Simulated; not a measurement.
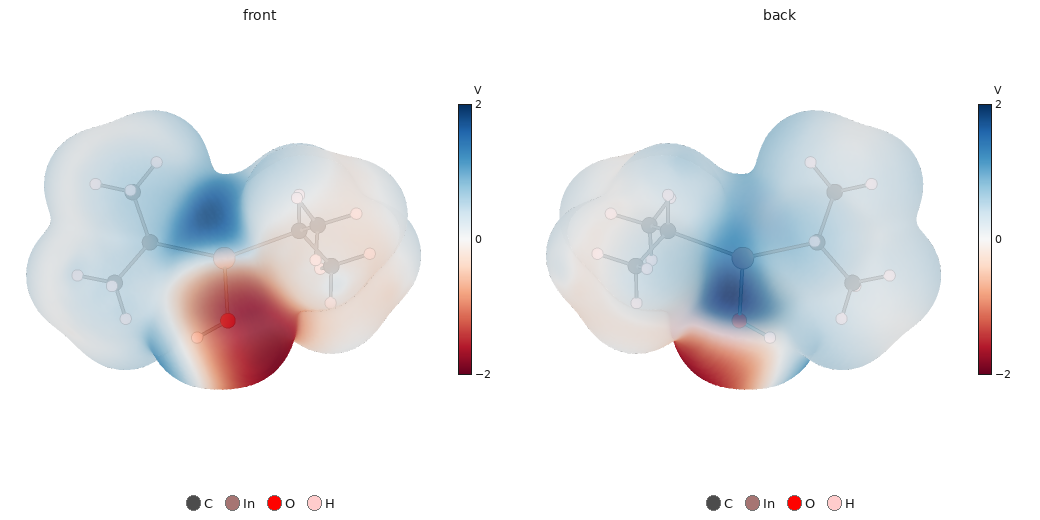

Figure 1: C₆H₁₅InO (SMILES C[CH](C)[In]([OH])[CH](C)C). The molecular electrostatic potential painted on the density surface at 0.001 e/bohr³, seen from the front and from behind; the colour scale runs from red (negative) to blue (positive).

Geometry: PBE0-D4/def2-TZVP; core potentials replace the inner electrons of In.

The calculation used RKS PBE0-D4/def2-TZVPP.

Input file:

```
crystal:
  periodic: [false, false, false]
  atoms:
    - {symbol: C, position_ang: [0.996594, 1.632592, -2.461663]}
    - {symbol: C, position_ang: [1.476171, 0.979768, -1.174922]}
    - {symbol: C, position_ang: [2.106102, 1.994071, -0.228783]}
    - {symbol: In, position_ang: [-0.140619, -0.116794, -0.207830]}
    - {symbol: O, position_ang: [-1.889701, 0.065408, -1.195899]}
    - {symbol: C, position_ang: [-0.605554, -1.379561, 1.493967]}
    - {symbol: C, position_ang: [-0.963681, -2.776665, 1.003215]}
    - {symbol: C, position_ang: [-1.750773, -0.761385, 2.284819]}
    - {symbol: H, position_ang: [1.819147, 2.157713, -2.964399]}
    - {symbol: H, position_ang: [0.591924, 0.906370, -3.171350]}
    - {symbol: H, position_ang: [0.215746, 2.375525, -2.271171]}
    - {symbol: H, position_ang: [2.228318, 0.221792, -1.420504]}
    - {symbol: H, position_ang: [1.389923, 2.761941, 0.080519]}
    - {symbol: H, position_ang: [2.502391, 1.529839, 0.678081]}
    - {symbol: H, position_ang: [2.937607, 2.518483, -0.717256]}
    - {symbol: H, position_ang: [-1.840276, 0.592826, -1.995360]}
    - {symbol: H, position_ang: [0.284676, -1.436987, 2.126945]}
    - {symbol: H, position_ang: [-0.132994, -3.267621, 0.487889]}
    - {symbol: H, position_ang: [-1.246487, -3.419845, 1.846966]}
    - {symbol: H, position_ang: [-1.814394, -2.753585, 0.316380]}
    - {symbol: H, position_ang: [-1.486998, 0.208813, 2.715298]}
    - {symbol: H, position_ang: [-2.635183, -0.615848, 1.658791]}
    - {symbol: H, position_ang: [-2.041930, -1.416868, 3.116256]}
basis:
  gaussian: {orbitals: def2-TZVPP}
hamiltonian: {xc: pbe0, dispersion: d4}
output: {orbitals: {seedname: orbitals}}
```

Launched as:

```sh
dft run in.yaml --threads 4 --pin off --events-out ev --progress --plain --max-ram 66560MiB --backend cuda --devices 0, --max-vram 37GiB
```

> Which sites attract a positive test charge, and which a negative one?

A positive charge is drawn to the negative regions and a negative charge to the positive ones. The most negative region (about −1.8 V) lies over O5, the most positive (about +1.7 V) over In4. O5 is a likely acceptor of a hydrogen bond.

Cost: the PBE0-D4/def2-TZVPP single point behind this (23 atoms in its input) took 7 s on one NVIDIA H100 GPU, with 4 threads of AMD EPYC 7R13. The host and GPU were shared with other jobs. The program was a development build.
